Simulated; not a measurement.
# CaGa4: from a guess to a relaxed structure, part 2 of 3

Where does this trial cell of CaGa4 go when cell and atoms are let free?

DFT PBE, scalar-relativistic, plane waves, PAW. The steps go on from the part before.

**3. A loose first relaxation**

input.yaml reads:

```yaml
crystal:
  lattice:
    - [4.85771009, 0.0, 0.0]
    - [-2.42885504, 4.20690034, 0.0]
    - [0.0, 0.0, 5.62217435]
  atoms:
    - { symbol: Ca, position: [0.0, 0.0, 0.5] }
    - { symbol: Ga, position: [0.33333333, 0.66666667, 0.81027338] }
    - { symbol: Ga, position: [0.66666667, 0.33333333, 0.81027338] }
    - { symbol: Ga, position: [0.66666667, 0.33333333, 0.18972662] }
    - { symbol: Ga, position: [0.33333333, 0.66666667, 0.18972662] }
basis:
  ecutwfc: 420
kpoints:
  mp_grid: { grid: [6, 6, 4] }
hamiltonian:
  xc: pbe
scf:
  occupations: { method: gaussian, width: 0.1 }
  lower_state_search: "off"
output:
  forces: true
  stress: true
  eigenvalues: true
relax:
  adjacent_minimum: "off"
  f_tol: 0.04
  max_steps: 70
  cell: { stress_tol: 0.4 }
```

Launch:

```sh
$ dft run input.yaml --threads 1 --pin off --max-ram 2560MiB --backend cpu --events-out ev --progress --plain --runs-dir out
```

Standard output:

```text
Warning: RAYON_NUM_THREADS=1 ignored (pool sized by the plan → 1); use --threads N
Engine: dft, aarch64-unknown-linux-gnu
Pseudopotentials: kind: paw
Pseudopotential: Ca, paw, valence charge 10, recommended cutoff 420 eV (normal), Ca.paw
Pseudopotential: Ga, paw, valence charge 13, recommended cutoff 420 eV (normal), Ga.paw
Functional definition: PBE
  parameter kappa = 0.804
  parameter beta = 0.06672455060314922
  exchange = pbe_x(kappa = kappa, mu = beta*pi^2/3)
  correlation = pbe_c(beta = beta)
Crystal: 5 atoms, lattice volume = 114.894 Å³
Basis set: ecut = 420 eV, 2257 PW (Γ), exchange–correlation on 72×72×80 points (8 copies of the dense FFT grid, shifted against one another)
Bands: 38, of which v1, the nominal top of the filled ones, is band 31 counted from 1 (30 counted from 0)
Symmetry: 24 space group operations
Space group: P6/mmm (ITA 191), of the structure as read, at distance tolerance 4.9e-5 Å
k-points: 21 of 144
Non-local potential: Ca, projectors of the file, l = 0: 3, l = 1: 2, l = 2: 2
Non-local potential: Ga, projectors of the file, l = 0: 2, l = 1: 2, l = 2: 3, l = 3: 1
PAW form: soft (Blöchl's): semilocal exchange-correlation on the pseudo side does not see the compensation charge
PAW one-centre angular grid: Ca, 110 points (default); XC on 64 Gauss nodes
PAW one-centre angular grid: Ga, 590 points (default); XC on 64 Gauss nodes
Initial density: superposition of atomic densities (neutral atoms: chi_scale 0, normalization atom), corrected by the library's trained network
Initial wavefunctions: pseudopotential atomic-orbital guess
Functional: x = pbe(κ = 0.804, μ = 0.2195149727645171), c = pbe(β = 0.06672455060314922)
SCF iter   1: F=—  HF=-16948.189344 eV  |F-HF|=—  |Δ(HF+E_count)|=         —  Δρ=2.31e-3  dr2=1.45e-2  ethr=1.77e-3  ⟨swp⟩=8.5  Hψ=3472  notcnv=0  defer=1
preconditioner: auto → LDOS  [metal: Δε(μ)=0.031 eV  Ē_g=15.567 eV  σ=0.100 eV  W_gap=0.17  n_scr=22 (ndim 8)  ℏωp=26.8 eV  f_vac=0.024  D(μ)=4.34/eV (n_scr^D=28)  β→1.0]
SCF iter   2: F=—  HF=-16948.188102 eV  |F-HF|=—  |Δ(HF+E_count)|=   1.24e-3  Δρ=1.03e-3  dr2=7.89e-4  ethr=2.35e-5  ⟨swp⟩=2.3  Hψ=1682  notcnv=0  defer=26
SCF iter   3: F=—  HF=-16948.188567 eV  |F-HF|=—  |Δ(HF+E_count)|=   4.65e-4  Δρ=9.85e-4  dr2=7.92e-4  ethr=1.27e-6  ⟨swp⟩=2.0  Hψ=1420  notcnv=0  defer=26
SCF iter   4: F=—  HF=-16948.187921 eV  |F-HF|=—  |Δ(HF+E_count)|=   6.46e-4  Δρ=1.77e-4  dr2=4.45e-5  ethr=1.27e-6  ⟨swp⟩=2.0  Hψ=1332  notcnv=0  defer=26
SCF iter   5: F=—  HF=-16948.187927 eV  |F-HF|=—  |Δ(HF+E_count)|=   6.55e-6  Δρ=3.82e-5  dr2=3.95e-6  ethr=7.18e-8  ⟨swp⟩=2.0  Hψ=1419  notcnv=0  defer=26
SCF iter   6: F=—  HF=-16948.187927 eV  |F-HF|=—  |Δ(HF+E_count)|=   5.91e-9  Δρ=1.24e-5  dr2=2.18e-7  ethr=6.38e-9  ⟨swp⟩=2.0  Hψ=880  notcnv=0  defer=26
SCF iter   7: F=-16948.187927 eV  HF=-16948.187927 eV  |F-HF|=2.19e-9  |Δ(HF+E_count)|=   8.22e-8  Δρ=2.12e-6  dr2=4.25e-9  ethr=1.61e-10  ⟨swp⟩=8.5  Hψ=3219  notcnv=0
SCF 1 converged in 7 iterations: F = -16948.187927 eV  dr2 = 4.25e-9
relax step   1: F+E_penalty+E_count = -16948.18792733 eV  Δ(F+E_penalty+E_count) = +0.000e0 eV  max|allowed force component| = 4.191e0 eV/Å  Δτ_max = 0.0000 Å  P = +6.806 GPa  Ω = 114.894 Å³  (7 SCF iters, dr2 threshold 1.00e-7 eV, accepted)
Crystal: 5 atoms, lattice volume = 113.259 Å³
Basis set: ecut = 420 eV, 2221 PW (Γ), exchange–correlation on 72×72×80 points (8 copies of the dense FFT grid, shifted against one another)
Initial density: handed on by an earlier stage of this run
Initial wavefunctions: those handed on with the density
iter 1 solved again at ethr=1.95e-4 eV; its pass at ethr=3.10e-3 eV (dr2=1.21e-1 eV) is discarded
SCF iter   1: F=—  HF=-16949.475645 eV  |F-HF|=—  |Δ(HF+E_count)|=         —  Δρ=8.16e-3  dr2=1.21e-1  ethr=1.95e-4  ⟨swp⟩=1.0  Hψ=4382  notcnv=0
preconditioner: auto → LDOS  [metal: Δε(μ)=0.048 eV  Ē_g=15.417 eV  σ=0.100 eV  W_gap=0.26  n_scr=22 (ndim 8)  ℏωp=27.0 eV  f_vac=0.026  D(μ)=4.07/eV (n_scr^D=22)  β→1.0]
SCF iter   2: F=—  HF=-16949.441378 eV  |F-HF|=—  |Δ(HF+E_count)|=   3.43e-2  Δρ=3.69e-3  dr2=9.02e-3  ethr=1.95e-4  ⟨swp⟩=2.1  Hψ=1098  notcnv=0
SCF iter   3: F=—  HF=-16949.446831 eV  |F-HF|=—  |Δ(HF+E_count)|=   5.45e-3  Δρ=1.03e-3  dr2=2.77e-3  ethr=1.45e-5  ⟨swp⟩=2.0  Hψ=1386  notcnv=0
SCF iter   4: F=—  HF=-16949.446463 eV  |F-HF|=—  |Δ(HF+E_count)|=   3.67e-4  Δρ=5.72e-4  dr2=4.15e-4  ethr=4.46e-6  ⟨swp⟩=2.0  Hψ=1363  notcnv=0
SCF iter   5: F=—  HF=-16949.446348 eV  |F-HF|=—  |Δ(HF+E_count)|=   1.16e-4  Δρ=2.22e-4  dr2=8.87e-5  ethr=6.70e-7  ⟨swp⟩=2.0  Hψ=1370  notcnv=0
SCF iter   6: F=—  HF=-16949.446302 eV  |F-HF|=—  |Δ(HF+E_count)|=   4.57e-5  Δρ=7.52e-5  dr2=1.31e-5  ethr=1.43e-7  ⟨swp⟩=2.0  Hψ=1360  notcnv=0
SCF iter   7: F=-16949.446300 eV  HF=-16949.446300 eV  |F-HF|=5.32e-8  |Δ(HF+E_count)|=   1.44e-6  Δρ=1.16e-5  dr2=1.80e-7  ethr=8.06e-10  ⟨swp⟩=5.3  Hψ=4174  notcnv=0
SCF 2 converged in 7 iterations: F = -16949.446300 eV  dr2 = 1.80e-7
relax step   2: F+E_penalty+E_count = -16949.44630030 eV  Δ(F+E_penalty+E_count) = -1.258e0 eV  max|allowed force component| = 1.641e0 eV/Å  Δτ_max = 0.0867 Å  P = +2.132 GPa  Ω = 113.259 Å³  energy of the carried Pulay correction = +3.526e-4 eV  (7 SCF iters, dr2 threshold 5.00e-7 eV, accepted)
Crystal: 5 atoms, lattice volume = 109.187 Å³
Basis set: ecut = 420 eV, 2173 PW (Γ), exchange–correlation on 72×72×80 points (8 copies of the dense FFT grid, shifted against one another)
iter 1 solved again at ethr=2.40e-4 eV; its pass at ethr=3.10e-3 eV (dr2=1.49e-1 eV) is discarded
SCF iter   1: F=—  HF=-16949.902295 eV  |F-HF|=—  |Δ(HF+E_count)|=         —  Δρ=7.39e-3  dr2=1.50e-1  ethr=2.40e-4  ⟨swp⟩=1.5  Hψ=4209  notcnv=0
preconditioner: auto → LDOS  [metal: Δε(μ)=0.070 eV  Ē_g=15.508 eV  σ=0.100 eV  W_gap=0.35  n_scr=22 (ndim 8)  ℏωp=27.5 eV  f_vac=0.023  D(μ)=2.13/eV (n_scr^D=8)  β→1.0]
SCF iter   2: F=—  HF=-16949.867252 eV  |F-HF|=—  |Δ(HF+E_count)|=   3.50e-2  Δρ=4.38e-3  dr2=2.99e-2  ethr=2.40e-4  ⟨swp⟩=3.0  Hψ=1615  notcnv=0
SCF iter   3: F=—  HF=-16949.863919 eV  |F-HF|=—  |Δ(HF+E_count)|=   3.33e-3  Δρ=1.73e-3  dr2=4.42e-3  ethr=4.82e-5  ⟨swp⟩=2.0  Hψ=1546  notcnv=0  defer=6
SCF iter   4: F=—  HF=-16949.862567 eV  |F-HF|=—  |Δ(HF+E_count)|=   1.35e-3  Δρ=5.73e-4  dr2=6.27e-4  ethr=7.13e-6  ⟨swp⟩=2.0  Hψ=1359  notcnv=0  defer=6
SCF iter   5: F=—  HF=-16949.862387 eV  |F-HF|=—  |Δ(HF+E_count)|=   1.80e-4  Δρ=2.02e-4  dr2=2.99e-5  ethr=1.01e-6  ⟨swp⟩=2.0  Hψ=1359  notcnv=0  defer=6
SCF iter   6: F=—  HF=-16949.862417 eV  |F-HF|=—  |Δ(HF+E_count)|=   2.99e-5  Δρ=3.56e-5  dr2=7.07e-7  ethr=4.82e-8  ⟨swp⟩=2.8  Hψ=1454  notcnv=0  defer=6
SCF iter   7: F=-16949.862418 eV  HF=-16949.862418 eV  |F-HF|=1.60e-8  |Δ(HF+E_count)|=   8.43e-7  Δρ=4.99e-6  dr2=1.91e-8  ethr=8.06e-10  ⟨swp⟩=8.5  Hψ=3907  notcnv=0
SCF 3 converged in 7 iterations: F = -16949.862418 eV  dr2 = 1.91e-8
relax step   3: F+E_penalty+E_count = -16949.86241806 eV  Δ(F+E_penalty+E_count) = -4.161e-1 eV  max|allowed force component| = 8.109e-1 eV/Å  Δτ_max = 0.0486 Å  P = +1.867 GPa  Ω = 109.187 Å³  energy of the carried Pulay correction = +1.253e-3 eV  (7 SCF iters, dr2 threshold 5.00e-7 eV, accepted)
[... from here on, the SCF cycles and remarks between the steps are left out ...]
relax step   4: F+E_penalty+E_count = -16950.04098389 eV  Δ(F+E_penalty+E_count) = -1.786e-1 eV  max|allowed force component| = 2.413e-1 eV/Å  Δτ_max = 0.0378 Å  P = +1.259 GPa  Ω = 108.487 Å³  energy of the carried Pulay correction = +1.411e-3 eV  (6 SCF iters, dr2 threshold 5.00e-7 eV, accepted)
relax step   5: F+E_penalty+E_count = -16950.14871926 eV  Δ(F+E_penalty+E_count) = -1.077e-1 eV  max|allowed force component| = 9.972e-2 eV/Å  Δτ_max = 0.0044 Å  P = +0.437 GPa  Ω = 110.030 Å³  energy of the carried Pulay correction = +1.064e-3 eV  (6 SCF iters, dr2 threshold 5.00e-7 eV, accepted)
relax step   6: F+E_penalty+E_count = -16950.19061881 eV  Δ(F+E_penalty+E_count) = -4.190e-2 eV  max|allowed force component| = 2.135e-1 eV/Å  Δτ_max = 0.0207 Å  P = -0.163 GPa  Ω = 112.266 Å³  energy of the carried Pulay correction = +5.692e-4 eV  (6 SCF iters, dr2 threshold 5.00e-7 eV, accepted)
relax step   7: F+E_penalty+E_count = -16950.23419528 eV  Δ(F+E_penalty+E_count) = -4.358e-2 eV  max|allowed force component| = 1.201e-1 eV/Å  Δτ_max = 0.0475 Å  P = -0.192 GPa  Ω = 112.549 Å³  energy of the carried Pulay correction = +5.072e-4 eV  (6 SCF iters, dr2 threshold 5.00e-7 eV, accepted)
relax step   8: F+E_penalty+E_count = -16950.22401503 eV  Δ(F+E_penalty+E_count) = +1.018e-2 eV  max|allowed force component| = 1.997e-1 eV/Å  Δτ_max = 0.0549 Å  P = +0.372 GPa  Ω = 112.042 Å³  energy of the carried Pulay correction = +6.184e-4 eV  (6 SCF iters, dr2 threshold 5.00e-7 eV, rejected (line search))
relax step   9: F+E_penalty+E_count = -16950.24027172 eV  Δ(F+E_penalty+E_count) = -6.076e-3 eV  max|allowed force component| = 2.062e-2 eV/Å  Δτ_max = 0.0247 Å  P = +0.031 GPa  Ω = 112.301 Å³  energy of the carried Pulay correction = +5.616e-4 eV  (7 SCF iters, accepted)
relax step  10: F+E_penalty+E_count = -16950.26747614 eV  Δ(F+E_penalty+E_count) = -2.720e-2 eV  max|allowed force component| = 1.589e-2 eV/Å  Δτ_max = 0.0000 Å  P = +0.456 GPa  Ω = 112.301 Å³  stress off target by 1.26e0 GPa  SCF on the basis re-selected at this cell (its energy is not comparable with the rows above)  (6 SCF iters)
relax step  11: F+E_penalty+E_count = -16950.26969350 eV  Δ(F+E_penalty+E_count) = -2.217e-3 eV  max|allowed force component| = 4.391e-2 eV/Å  Δτ_max = 0.0066 Å  P = +0.194 GPa  Ω = 113.580 Å³  energy of the carried Pulay correction = -2.720e-4 eV  (6 SCF iters, dr2 threshold 5.00e-7 eV, accepted)
relax step  12: F+E_penalty+E_count = -16950.27281765 eV  Δ(F+E_penalty+E_count) = -3.124e-3 eV  max|allowed force component| = 1.182e-2 eV/Å  Δτ_max = 0.0028 Å  P = -0.122 GPa  Ω = 114.080 Å³  energy of the carried Pulay correction = -3.562e-4 eV  (5 SCF iters, dr2 threshold 5.00e-7 eV, accepted)
Basis set: ecut = 420 eV, 2261 PW (Γ), exchange–correlation on 60×60×96 points (8 copies of the dense FFT grid, shifted against one another)
iter 1 solved again at ethr=3.20e-7 eV; its pass at ethr=3.10e-3 eV (dr2=1.98e-4 eV) is discarded
SCF iter   1: F=—  HF=-16950.270070 eV  |F-HF|=—  |Δ(HF+E_count)|=         —  Δρ=4.17e-4  dr2=5.02e-6  ethr=3.20e-7  ⟨swp⟩=3.0  Hψ=5092  notcnv=0
preconditioner: auto → LDOS  [insulator: Δε(μ)=0.218 eV  Ē_g=15.596 eV  σ=0.100 eV  W_gap=0.74  n_scr=22 (ndim 8)  ℏωp=26.9 eV  f_vac=0.027  D(μ)=0.80/eV (n_scr^D=2)  ε∞_Penn≈4.0  β→1.0]
SCF iter   2: F=—  HF=-16950.273183 eV  |F-HF|=—  |Δ(HF+E_count)|=   3.11e-3  Δρ=1.51e-5  dr2=7.11e-7  ethr=8.09e-9  ⟨swp⟩=3.0  Hψ=1088  notcnv=0
SCF iter   3: F=—  HF=-16950.273183 eV  |F-HF|=—  |Δ(HF+E_count)|=   1.43e-7  Δρ=1.08e-5  dr2=1.04e-7  ethr=1.15e-9  ⟨swp⟩=2.0  Hψ=1368  notcnv=0
SCF iter   4: F=—  HF=-16950.273183 eV  |F-HF|=—  |Δ(HF+E_count)|=   1.89e-7  Δρ=7.19e-6  dr2=4.24e-8  ethr=1.68e-10  ⟨swp⟩=2.0  Hψ=1364  notcnv=0
SCF iter   5: F=—  HF=-16950.273183 eV  |F-HF|=—  |Δ(HF+E_count)|=   2.02e-8  Δρ=1.52e-6  dr2=4.34e-9  ethr=6.84e-11  ⟨swp⟩=2.0  Hψ=1358  notcnv=0
SCF iter   6: F=-16950.273183 eV  HF=-16950.273183 eV  |F-HF|=5.17e-10  |Δ(HF+E_count)|=  3.09e-10  Δρ=4.32e-7  dr2=5.27e-10  ethr=5.16e-12  ⟨swp⟩=4.7  Hψ=2872  notcnv=0
SCF 13 converged in 6 iterations: F = -16950.273183 eV  dr2 = 5.27e-10
relax step  13: F+E_penalty+E_count = -16950.27318296 eV  Δ(F+E_penalty+E_count) = -3.653e-4 eV  max|allowed force component| = 1.176e-2 eV/Å  Δτ_max = 0.0000 Å  P = -0.123 GPa  Ω = 114.080 Å³  stress off target by 1.74e-1 GPa  SCF on the basis re-selected at this cell (its energy is not comparable with the rows above)  (6 SCF iters)
basis re-selected at this cell: Δ(F+E_penalty+E_count) = -3.653e-4 eV, ΔP = -0.001 GPa vs the last step (what re-selecting the basis moved, of the pressure what is left beyond the Pulay correction that the steps carried, after the strain that the cell walked since its last selection, with what the two solves' SCF thresholds leave and, on support functions, any second-order correction that the steps lacked; it is no measure of the basis error at this ecutwfc). The dense FFT grid was sized anew with the basis: this SCF ran on 30×30×48 points, the steps before it on 30×30×45, so part of this shift can come from that change (see relax.cell in the input reference). This SCF's stress stands 1.74e-1 GPa from its target on what of the cell is left free (relax.cell.stress_tol is 4.00e-1 GPa) and its largest allowed force component is 1.18e-2 eV/Å (relax.f_tol is 4.00e-2 eV/Å): within both
SCF converged after 6 iterations
Free energy (F): -16950.273183 eV
Harris-Foulkes:  -16950.273183 eV  (|F-HF|=5.17e-10)
Internal energy: -16950.269164 eV  (E = F + TS)
E sigma→0 (E₀):  -16950.271174 eV
Entropy (-TS):   -0.004019 eV (-0.804 meV/atom)
Fermi energy:    7.789032 eV
--- Per-component energies (eV) ---
  E_band       = -369.004095
  E_kinetic    = 739.065426
  E_local      = -8892.462201  (includes V_loc(G=0)·N_el)
  E_nonlocal   = 1752.145233
  E_hartree    = 4063.182302
  E_xc         = -414.657627
  E_vxc        = -404.065144  (∫ρ·V_xc dr)
  E_paw        = -8802.222625  (= ΣΔE_a)
  E_vpaw       = -1690.053099  (= ΣTr[D̂ρ^β])
  E_aug_tail   = -0.000488  (compensation charges beyond the density's cutoff)
  E_ewald      = -5395.319185
  E_smearing   = -0.004019  (= −TS)
  E_closure    = -0.000000  (closes the sum)
  Σ components = -16950.273183   (vs F -16950.273183, Δ=0.00e0)
--- Forces (eV/Å), atoms counted from 1 ---
  atom   1  Ca    -0.00000000     0.00000000     0.00000000
  atom   2  Ga    -0.00000000     0.00000000    -0.01175785
  atom   3  Ga     0.00000000    -0.00000000    -0.01175785
  atom   4  Ga     0.00000000    -0.00000000     0.01175785
  atom   5  Ga    -0.00000000     0.00000000     0.01175785
  max |Σ_I F_I| component: 1.85e-17 eV/Å
--- Stress (GPa, compression-positive) ---
       -0.174348       0.000000       0.000000
        0.000000      -0.174348      -0.000000
        0.000000      -0.000000      -0.021794
  P = ⅓ Tr σ = -0.1235 GPa (-1.235 kbar)
--- Band table (eV; the first three rows and the last of 21) ---
  k-point 0: bands = ["-33.3819", "-14.4138", "-14.3965", "-14.3965", "-7.0392", "-6.9097", "-6.9097", "-6.8851", "-6.8458", "-6.8458", "-6.8358", "-6.8358", "-6.8011", "-6.8011", "-6.7689", "-6.6947", "-6.6947", "-6.6902", "-6.6902", "-6.6861", "-6.6861", "-6.6232", "-6.6232", "-6.5456", "-1.8237", "0.5216", "4.0001", "7.2191", "7.3536", "7.3536", "9.4158", "9.4158", "10.0347", "10.2104", "10.2104", "10.4753", "11.1860", "11.1860"]
  k-point 1: bands = ["-33.3819", "-14.4139", "-14.3965", "-14.3965", "-7.0348", "-6.9074", "-6.9074", "-6.8892", "-6.8453", "-6.8453", "-6.8364", "-6.8364", "-6.8034", "-6.8034", "-6.7642", "-6.6954", "-6.6954", "-6.6913", "-6.6913", "-6.6842", "-6.6842", "-6.6234", "-6.6234", "-6.5504", "-1.6859", "0.0911", "4.8444", "7.3158", "7.5362", "7.5362", "8.8749", "8.8749", "9.1028", "9.4063", "9.9939", "9.9939", "11.6229", "11.6966"]
  k-point 2: bands = ["-33.3819", "-14.4140", "-14.3965", "-14.3965", "-7.0302", "-6.9050", "-6.9050", "-6.8935", "-6.8446", "-6.8446", "-6.8373", "-6.8373", "-6.8058", "-6.8058", "-6.7593", "-6.6963", "-6.6963", "-6.6915", "-6.6915", "-6.6830", "-6.6830", "-6.6235", "-6.6235", "-6.5554", "-1.4884", "-0.3344", "6.2919", "7.3022", "7.4404", "7.9637", "7.9637", "8.2006", "8.2006", "8.9706", "9.8528", "9.8528", "11.7181", "12.3272"]
  k-point 20: bands = ["-33.3798", "-14.4233", "-14.4233", "-14.4058", "-7.0537", "-7.0375", "-6.9673", "-6.9673", "-6.9398", "-6.8870", "-6.8870", "-6.8394", "-6.8062", "-6.8062", "-6.7205", "-6.7205", "-6.6895", "-6.6895", "-6.6563", "-6.6013", "-6.5785", "-6.5785", "-6.4477", "-6.4428", "1.0553", "1.0553", "2.4163", "2.4163", "4.8687", "5.5352", "8.1130", "8.1130", "9.7343", "9.7343", "11.3058", "12.4645", "12.4646", "12.4666"]
--- Relaxed structure (11 steps of the walk, 10 accepted, 2 SCFs on fresh bases) ---
  F+E_penalty+E_count = -16950.27318296 eV   max|allowed force component| = 1.176e-2 eV/Å   (the final SCF, on the basis selected at the relaxed cell)
  cell:  # Å, volume = 114.0796 Å³
    - [4.404473740962448, -2.617410254258318e-9, -6.114441484642214e-27]
    - [-2.2022368682144804, 3.814386151283666, 8.910655874351241e-18]
    - [3.3409502778635584e-34, 1.1908354565015716e-17, 6.790302635450655]
  atoms:
    - { symbol: Ca, position: [-1.0592614694129797e-33, 0.0, 0.49999999999999994] }
    - { symbol: Ga, position: [0.33333333333333337, 0.6666666666666666, 0.7968744080650134] }
    - { symbol: Ga, position: [0.6666666666666667, 0.33333333333333326, 0.7968744080650134] }
    - { symbol: Ga, position: [0.6666666666666667, 0.33333333333333326, 0.20312559193498653] }
    - { symbol: Ga, position: [0.33333333333333337, 0.6666666666666666, 0.20312559193498653] }
```

It took 92 s on 1 thread of Arm Neoverse V1, shared host; peak memory 0.41 GiB.

The steps of the relaxation:

```csv
step,E - E(step 1) (eV/cell),largest force component (eV/Å),pressure (GPa),volume (Å³)
1,0.0000,4.1905,6.81,114.89
2,-1.2584,1.6409,2.13,113.26
3,-1.6745,0.8109,1.87,109.19
4,-1.8531,0.2413,1.26,108.49
5,-1.9608,0.0997,0.44,110.03
6,-2.0027,0.2135,-0.16,112.27
7,-2.0463,0.1201,-0.19,112.55
8,-2.0361,0.1997,0.37,112.04
9,-2.0523,0.0206,0.03,112.30
10,-2.0795,0.0159,0.46,112.30
11,-2.0818,0.0439,0.19,113.58
12,-2.0849,0.0118,-0.12,114.08
13,-2.0853,0.0118,-0.12,114.08
```

Step 1 is the start. Steps 10, 13 each repeat the geometry before them on a plane-wave basis chosen anew, so the energy can jump there without any move. Step 8 was tried and not accepted.

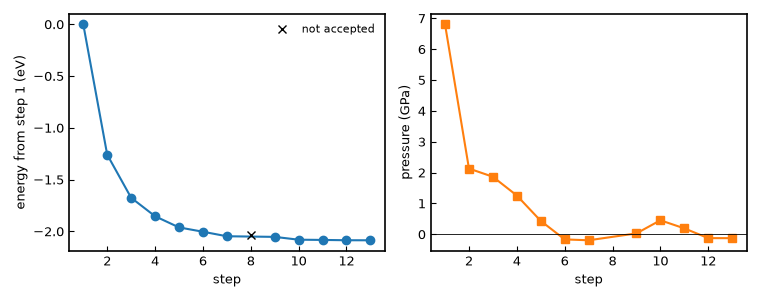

Energy and pressure along the relaxation.

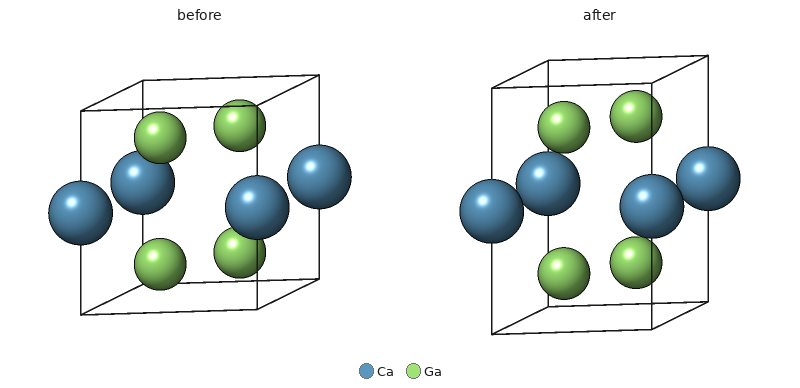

The structure before (left) and after (right) the relaxation, drawn at the same scale.

|  | before | after | change |
| --- | --- | --- | --- |
| a (Å) | 4.858 | 4.404 | -9.3 % |
| b (Å) | 4.858 | 4.404 | -9.3 % |
| c (Å) | 5.622 | 6.790 | +20.8 % |
| volume (Å³/atom) | 22.98 | 22.82 | -0.7 % |
| shortest distance (Å) | 2.133 | 2.543 | +19.2 % |
| space group (0.01 Å) | P6/mmm | P6/mmm | same |

Forces and stress were held to the start's 24 operations: a distortion of lower symmetry was not tested.

(Continued in part 3 of 3.)
